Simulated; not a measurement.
```sh
dft run in.yaml --threads 4 --pin off --events-out ev --progress --plain --max-ram 9574MiB
```

```yaml
crystal:
  periodic: [false, false, false]
  atoms:
    - {symbol: Si, position_ang: [-0.036359, 0.067330, -1.405212]}
    - {symbol: F, position_ang: [0.733404, 1.208030, -0.579938]}
    - {symbol: H, position_ang: [0.267139, 0.285868, -2.840681]}
    - {symbol: H, position_ang: [-1.489536, 0.199733, -1.158365]}
    - {symbol: H, position_ang: [0.465260, -1.255319, -0.968978]}
    - {symbol: Se, position_ang: [-0.647074, -0.293631, 2.879789]}
    - {symbol: H, position_ang: [0.183836, 0.838020, 2.454731]}
    - {symbol: H, position_ang: [0.535266, -1.151532, 3.012974]}
basis:
  gaussian: {orbitals: "def2-TZVPPD.json"}
hamiltonian: {xc: {name: B3LYP}, dispersion: d4}
```

Geometry: a pair of rigid molecules at a changed separation.

What structure does this define?

It has 8 atoms: 1 fluorine, 5 hydrogen, 1 selenium and 1 silicon (FH5SeSi). SMILES: `F[SiH3].[SeH2]`. Judged by distances it falls into 2 fragments: FH3Si, H2Se. It has no ring. Among its groups: Si–H bond. Coordination: 1 Si tetrahedral; 1 Se bent.

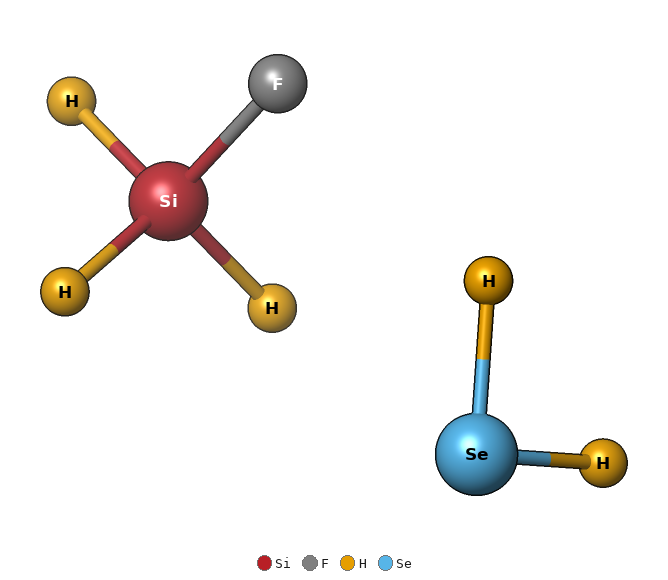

Timing: the B3LYP-D4/def2-TZVPPD run behind this (8 atoms in its input) took 1.8 s (wall time) on 4 threads of Intel Xeon Platinum 8488C. The host was shared, and the program was a development build.
